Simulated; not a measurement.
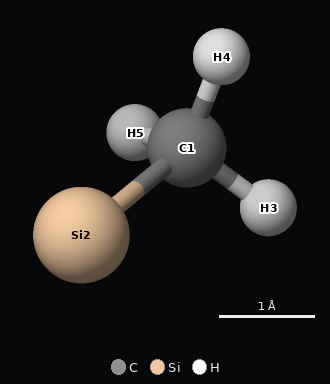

Figure 1. The starting structure (ball-and-stick view, seen at a tilt; atoms are numbered from 1 in the order of the input). Bond lengths as drawn: C–H 1.09 to 1.10 Å and C–Si 1.89 Å.

# CH3Si: geometry relaxation

System: CH3Si, multiplicity 2.
Method: r2SCAN/def2-SVP, UKS.

Figures and captions count atoms from 1; the log counts them from 0 in places.

Output
```
The last accepted step is kept in runs//last_step.txt (removed where the run ends without a failure and the disk answers)
Functional definition: r2SCAN
  name "r2SCAN"
  parameter k0 = 0.174
  parameter k1 = 0.065
  parameter a1 = 4.9479
  exchange = r2scan_x(k0 = k0, k1 = k1, a1 = a1)
  correlation = r2scan_c
528 factors; their error is unknown
mean field evaluation 1: about -8950.2650 eV, gradient 3.4e1 eV
mean field evaluation 2: about -8940.4744 eV, gradient 5.0e1 eV
mean field evaluation 4: about -8956.1878 eV, gradient 1.3e0 eV
mean field evaluation 8: about -8956.1634 eV, gradient 1.2e-2 eV
mean field evaluation 16: about -8956.1634 eV, gradient 1.8e-3 eV
mean field evaluation 32: about -8956.1634 eV, gradient 9.9e-6 eV
mean field -8956.16340050 eV, -329.1329342627 hartree, gradient 2.3e-7 eV, S^2 0.757408; 5 other end points of the search recorded, 0 dependent functions left out
the calculation of the forces begins
reference -8956.16340935 eV, -329.1329345879 hartree; 12, 11 occupied and 35, 36 virtual orbitals, 528 factors
relax step   1: F+E_penalty+E_count = -8956.16340050 eV  Δ(F+E_penalty+E_count) = +0.000e0 eV  max|allowed force component| = 3.635e-1 eV/Å  Δτ_max = 0.0000 Å  (184 SCF iters, accepted)
these checks for a lower state are left out or cut short: starts, cluster_reference, orbital_swaps, neighbouring_geometries, increment
528 factors; their error is unknown
mean field evaluation 64: about -8956.2084 eV, gradient 5.7e-1 eV
mean field -8956.17188794 eV, -329.1332461704 hartree, gradient 8.3e-8 eV, S^2 0.757413; 0 other end points of the search recorded, 0 dependent functions left out
the calculation of the forces begins
reference -8956.17189682 eV, -329.1332464968 hartree; 12, 11 occupied and 35, 36 virtual orbitals, 528 factors
relax step   2: F+E_penalty+E_count = -8956.17188794 eV  Δ(F+E_penalty+E_count) = -8.487e-3 eV  max|allowed force component| = 9.634e-2 eV/Å  Δτ_max = 0.0198 Å  (100 SCF iters, accepted)
these checks for a lower state are left out or cut short: starts, cluster_reference, orbital_swaps, neighbouring_geometries, increment
528 factors; their error is unknown
mean field evaluation 96: about -8956.1730 eV, gradient 1.3e-5 eV
mean field -8956.17295267 eV, -329.1332852985 hartree, gradient 1.5e-6 eV, S^2 0.757419; 0 other end points of the search recorded, 0 dependent functions left out
the calculation of the forces begins
reference -8956.17296157 eV, -329.1332856255 hartree; 12, 11 occupied and 35, 36 virtual orbitals, 528 factors
relax step   3: F+E_penalty+E_count = -8956.17295267 eV  Δ(F+E_penalty+E_count) = -1.065e-3 eV  max|allowed force component| = 1.903e-2 eV/Å  Δτ_max = 0.0111 Å  (58 SCF iters, accepted)
these checks for a lower state are left out or cut short: starts, cluster_reference, orbital_swaps, neighbouring_geometries, increment
528 factors; their error is unknown
mean field -8956.17308728 eV, -329.1332902454 hartree, gradient 1.7e-7 eV, S^2 0.757428; 0 other end points of the search recorded, 0 dependent functions left out
the calculation of the forces begins
reference -8956.17309618 eV, -329.1332905724 hartree; 12, 11 occupied and 35, 36 virtual orbitals, 528 factors
relax step   4: F+E_penalty+E_count = -8956.17308728 eV  Δ(F+E_penalty+E_count) = -1.346e-4 eV  max|allowed force component| = 3.523e-2 eV/Å  Δτ_max = 0.0028 Å  (98 SCF iters, accepted)
these checks for a lower state are left out or cut short: starts, cluster_reference, orbital_swaps, neighbouring_geometries, increment
528 factors; their error is unknown
mean field evaluation 128: about -8956.1735 eV, gradient 1.3e-5 eV
mean field -8956.17345241 eV, -329.1333036635 hartree, gradient 1.1e-7 eV, S^2 0.757452; 0 other end points of the search recorded, 0 dependent functions left out
the calculation of the forces begins
reference -8956.17346130 eV, -329.1333039904 hartree; 12, 11 occupied and 35, 36 virtual orbitals, 528 factors
relax step   5: F+E_penalty+E_count = -8956.17345241 eV  Δ(F+E_penalty+E_count) = -3.651e-4 eV  max|allowed force component| = 6.028e-2 eV/Å  Δτ_max = 0.0044 Å  (97 SCF iters, accepted)
these checks for a lower state are left out or cut short: starts, cluster_reference, orbital_swaps, neighbouring_geometries, increment
528 factors; their error is unknown
mean field -8956.17527467 eV, -329.1333706305 hartree, gradient 4.2e-7 eV, S^2 0.757552; 0 other end points of the search recorded, 0 dependent functions left out
the calculation of the forces begins
reference -8956.17528356 eV, -329.1333709572 hartree; 12, 11 occupied and 35, 36 virtual orbitals, 528 factors
relax step   6: F+E_penalty+E_count = -8956.17527467 eV  Δ(F+E_penalty+E_count) = -1.822e-3 eV  max|allowed force component| = 7.369e-2 eV/Å  Δτ_max = 0.0112 Å  (93 SCF iters, accepted)
these checks for a lower state are left out or cut short: starts, cluster_reference, orbital_swaps, neighbouring_geometries, increment
528 factors; their error is unknown
mean field evaluation 160: about -8956.1799 eV, gradient 1.9e-5 eV
mean field -8956.17991542 eV, -329.1335411748 hartree, gradient 7.5e-6 eV, S^2 0.757735; 0 other end points of the search recorded, 0 dependent functions left out
the calculation of the forces begins
reference -8956.17992429 eV, -329.1335415010 hartree; 12, 11 occupied and 35, 36 virtual orbitals, 528 factors
relax step   7: F+E_penalty+E_count = -8956.17991542 eV  Δ(F+E_penalty+E_count) = -4.641e-3 eV  max|allowed force component| = 1.213e-1 eV/Å  Δτ_max = 0.0285 Å  (58 SCF iters, accepted)
these checks for a lower state are left out or cut short: starts, cluster_reference, orbital_swaps, neighbouring_geometries, increment
528 factors; their error is unknown
mean field -8956.17923880 eV, -329.1335163097 hartree, gradient 9.5e-6 eV, S^2 0.757867; 0 other end points of the search recorded, 0 dependent functions left out
the calculation of the forces begins
reference -8956.17924768 eV, -329.1335166357 hartree; 12, 11 occupied and 35, 36 virtual orbitals, 528 factors
relax step   8: F+E_penalty+E_count = -8956.17923880 eV  Δ(F+E_penalty+E_count) = +6.766e-4 eV  max|allowed force component| = 1.438e-1 eV/Å  Δτ_max = 0.0427 Å  (56 SCF iters, rejected (line search))
these checks for a lower state are left out or cut short: starts, cluster_reference, orbital_swaps, neighbouring_geometries, increment
528 factors; their error is unknown
mean field evaluation 192: about -8956.1815 eV, gradient 1.2e-5 eV
mean field -8956.18154234 eV, -329.1336009630 hartree, gradient 3.5e-7 eV, S^2 0.757796; 0 other end points of the search recorded, 0 dependent functions left out
the calculation of the forces begins
reference -8956.18155121 eV, -329.1336012891 hartree; 12, 11 occupied and 35, 36 virtual orbitals, 528 factors
relax step   9: F+E_penalty+E_count = -8956.18154234 eV  Δ(F+E_penalty+E_count) = -1.627e-3 eV  max|allowed force component| = 4.020e-2 eV/Å  Δτ_max = 0.0210 Å  (94 SCF iters, accepted)
these checks for a lower state are left out or cut short: starts, cluster_reference, orbital_swaps, neighbouring_geometries, increment
528 factors; their error is unknown
mean field -8956.18160232 eV, -329.1336031675 hartree, gradient 4.1e-7 eV, S^2 0.757804; 0 other end points of the search recorded, 0 dependent functions left out
the calculation of the forces begins
reference -8956.18161120 eV, -329.1336034936 hartree; 12, 11 occupied and 35, 36 virtual orbitals, 528 factors
relax step  10: F+E_penalty+E_count = -8956.18160232 eV  Δ(F+E_penalty+E_count) = -5.999e-5 eV  max|allowed force component| = 7.102e-3 eV/Å  Δτ_max = 0.0031 Å  (86 SCF iters, accepted)
528 factors; their error is unknown
mean field evaluation 224: about -8956.1816 eV, gradient 5.5e-3 eV
mean field evaluation 256: about -8956.0675 eV, gradient 1.3e-1 eV
```

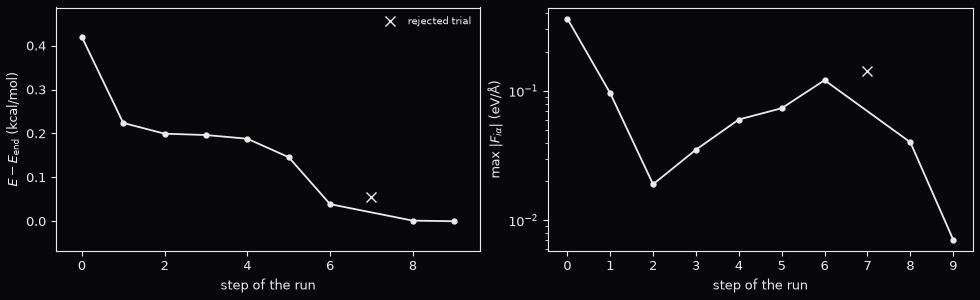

Figure 2. Progress of the relaxation, step by step (the first geometry is step 0 here and step 1 in the log).

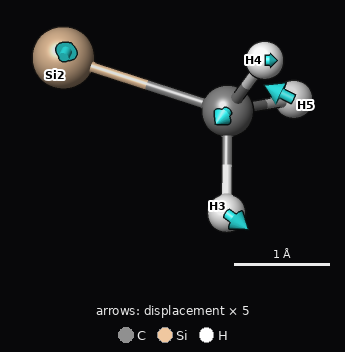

Figure 3. The starting structure with the displacements as teal arrows, magnified 5 times (ball-and-stick view, seen at a tilt). The two geometries are laid on each other by the best rigid fit. H5 moves most after the best rigid fit: 0.073 Å. By element the largest moves are H 0.073 Å, Si 0.062 Å, C 0.051 Å. Among the contacts that change: C1–H5 1.098 → 1.113 Å, C1–H4 1.091 → 1.104 Å, C1–H3 1.098 → 1.104 Å, C1–Si2 1.892 → 1.897 Å. Among the angles that change: Si2–C1–H5 109.5° → 102.6°, Si2–C1–H3 109.7° → 115.8°, H4–C1–H5 109.0° → 105.9°. After 9 geometry steps the energy has fallen by 0.42 kcal/mol. The largest force component goes from 0.36 to 0.0071 eV/Å. The line search rejected the trial step at point 7 (counted from 0) and went back. (Atoms are counted from 1 in the order of the input.)

```
mean field -8956.18160232 eV, -329.1336031675 hartree, gradient 4.1e-7 eV, S^2 0.757804; 6 other end points of the search recorded, 0 dependent functions left out
the calculation of the forces begins
reference -8956.18161120 eV, -329.1336034936 hartree; 12, 11 occupied and 35, 36 virtual orbitals, 528 factors
Total energy: -8956.18161120 eV, -329.1336034936 hartree
Atom 0 at    -0.119933    -0.390204    -0.333781 Å, force     0.006186     0.001195    -0.001132 eV/Å
Atom 1 at     0.952490     0.251559     1.093329 Å, force    -0.002380    -0.001412    -0.001065 eV/Å
Atom 2 at    -1.205377    -0.431155    -0.138355 Å, force    -0.003108    -0.001697     0.002758 eV/Å
Atom 3 at     0.208455    -1.339840    -0.790447 Å, force    -0.000913    -0.005187     0.002481 eV/Å
Atom 4 at     0.022265     0.389741    -1.114746 Å, force     0.000214     0.007102    -0.003042 eV/Å
Dipole moment:    -0.156136    -0.086556    -0.217847 e Å
```

Trajectory as extended XYZ (Å, eV, eV/Å), 10 frames, from step=1 to step=10
```
5
Properties=species:S:1:pos:R:3:forces:R:3 step=1 energy=-8956.16340
C    -0.0935   -0.3660   -0.3703    0.1824   0.0720   0.2613
Si    0.9173    0.2098    1.1223    0.0745   0.1125   0.1558
H    -1.1569   -0.4101   -0.1022   -0.3044  -0.0209   0.0587
H     0.2150   -1.3356   -0.7630    0.0315  -0.3635  -0.2409
H    -0.0240    0.3820   -1.1708    0.0160   0.1999  -0.2349
5
Properties=species:S:1:pos:R:3:forces:R:3 step=2 energy=-8956.17189
C    -0.0883   -0.3698   -0.3667    0.0700  -0.0108   0.0919
Si    0.9180    0.2217    1.1308    0.0228   0.0400   0.0453
H    -1.1589   -0.4107   -0.0990   -0.0963  -0.0030   0.0120
H     0.2078   -1.3457   -0.7784   -0.0002  -0.0934  -0.0750
H    -0.0207    0.3846   -1.1707    0.0037   0.0671  -0.0741
5
Properties=species:S:1:pos:R:3:forces:R:3 step=3 energy=-8956.17295
C    -0.0854   -0.3732   -0.3640   -0.0152  -0.0152   0.0190
Si    0.9187    0.2291    1.1345    0.0021   0.0017  -0.0116
H    -1.1600   -0.4110   -0.0987    0.0014   0.0026  -0.0076
H     0.2031   -1.3504   -0.7873    0.0055   0.0039  -0.0014
H    -0.0185    0.3855   -1.1686    0.0062   0.0071   0.0016
5
Properties=species:S:1:pos:R:3:forces:R:3 step=4 energy=-8956.17309
C    -0.0864   -0.3743   -0.3628   -0.0352  -0.0206   0.0266
Si    0.9199    0.2303    1.1330    0.0077   0.0041  -0.0142
H    -1.1619   -0.4114   -0.1002    0.0088   0.0003  -0.0148
H     0.2034   -1.3505   -0.7877    0.0065   0.0113  -0.0021
H    -0.0171    0.3860   -1.1662    0.0123   0.0049   0.0045
5
Properties=species:S:1:pos:R:3:forces:R:3 step=5 energy=-8956.17345
C    -0.0884   -0.3758   -0.3607   -0.0603  -0.0292   0.0421
Si    0.9223    0.2322    1.1308    0.0133   0.0059  -0.0224
H    -1.1649   -0.4124   -0.1030    0.0145  -0.0012  -0.0232
H     0.2037   -1.3503   -0.7885    0.0112   0.0172  -0.0031
H    -0.0148    0.3863   -1.1626    0.0212   0.0073   0.0066
5
Properties=species:S:1:pos:R:3:forces:R:3 step=6 energy=-8956.17527
C    -0.0950   -0.3796   -0.3547   -0.0737  -0.0096   0.0451
Si    0.9287    0.2360    1.1244    0.0250   0.0111  -0.0385
H    -1.1732   -0.4146   -0.1101   -0.0035  -0.0177  -0.0339
H     0.2059   -1.3482   -0.7896    0.0115   0.0176  -0.0041
H    -0.0084    0.3865   -1.1539    0.0407  -0.0014   0.0314
5
Properties=species:S:1:pos:R:3:forces:R:3 step=7 energy=-8956.17992
C    -0.1137   -0.3885   -0.3389    0.0890   0.1213  -0.0805
Si    0.9452    0.2449    1.1072   -0.0034  -0.0038  -0.0543
H    -1.1945   -0.4214   -0.1278   -0.0822  -0.0580  -0.0046
H     0.2118   -1.3415   -0.7918   -0.0312   0.0027   0.0251
H     0.0090    0.3865   -1.1327    0.0278  -0.0622   0.1143
5
Properties=species:S:1:pos:R:3:forces:R:3 step=8 energy=-8956.17924 accepted=F
C    -0.1321   -0.3937   -0.3251    0.1438   0.0358  -0.0669
Si    0.9651    0.2578    1.0817   -0.0750  -0.0292  -0.0207
H    -1.2207   -0.4403   -0.1511    0.0191   0.0331   0.0299
H     0.2096   -1.3360   -0.7894   -0.0255   0.0007   0.0202
H     0.0360    0.3922   -1.1001   -0.0623  -0.0404   0.0375
5
Properties=species:S:1:pos:R:3:forces:R:3 step=9 energy=-8956.18154
C    -0.1181   -0.3894   -0.3362   -0.0271  -0.0129   0.0402
Si    0.9513    0.2513    1.0950   -0.0047  -0.0052  -0.0116
H    -1.2037   -0.4313   -0.1366    0.0212   0.0077  -0.0079
H     0.2073   -1.3417   -0.7898    0.0087   0.0101  -0.0072
H     0.0212    0.3913   -1.1163    0.0020   0.0003  -0.0135
5
Properties=species:S:1:pos:R:3:forces:R:3 step=10 energy=-8956.18160
C    -0.1199   -0.3902   -0.3338    0.0062   0.0012  -0.0011
Si    0.9525    0.2516    1.0933   -0.0024  -0.0014  -0.0011
H    -1.2054   -0.4312   -0.1384   -0.0031  -0.0017   0.0028
H     0.2085   -1.3398   -0.7904   -0.0009  -0.0052   0.0025
H     0.0223    0.3897   -1.1147    0.0002   0.0071  -0.0030
```

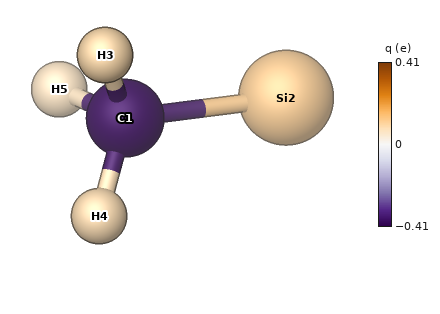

Figure 4. Mulliken charges, as the colour of each atom (ball-and-stick view, seen at a tilt; atoms are numbered from 1 in the order of the input). By element: C −0.39, Si +0.13 and H +0.08 to +0.09 e.

This output came from the following input.

Input
```yaml
basis:
  gaussian:
    orbitals: def2-SVP
crystal:
  periodic: [false, false, false]
  atoms:
    - {symbol: C, position_ang: [-0.093500, -0.366000, -0.370300]}
    - {symbol: Si, position_ang: [0.917300, 0.209800, 1.122300]}
    - {symbol: H, position_ang: [-1.156900, -0.410100, -0.102200]}
    - {symbol: H, position_ang: [0.215000, -1.335600, -0.763000]}
    - {symbol: H, position_ang: [-0.024000, 0.382000, -1.170800]}
magnetization:
  spin_polarized: true
  initial_magnetization: 1
hamiltonian:
  xc: {name: r2SCAN}
relax: {}
```

Launch command:
```bash
dft run job.yaml --threads 1 --pin off --max-ram 3480MiB --events-out events.jsonl --progress --plain --runs-dir runs
```

Summary

```tsv
quantity	value
outcome	converged
total energy	−329.133603 hartree
basis functions	47
largest force	0.008 eV/Å
⟨S²⟩	0.758
SCF solution under orbital rotations	stable
dipole moment	1.35 D
hardware	1 thread of Arm Neoverse V2, 112 GiB of memory available, shared host
wall time	73 s
peak memory	0.14 GiB
```
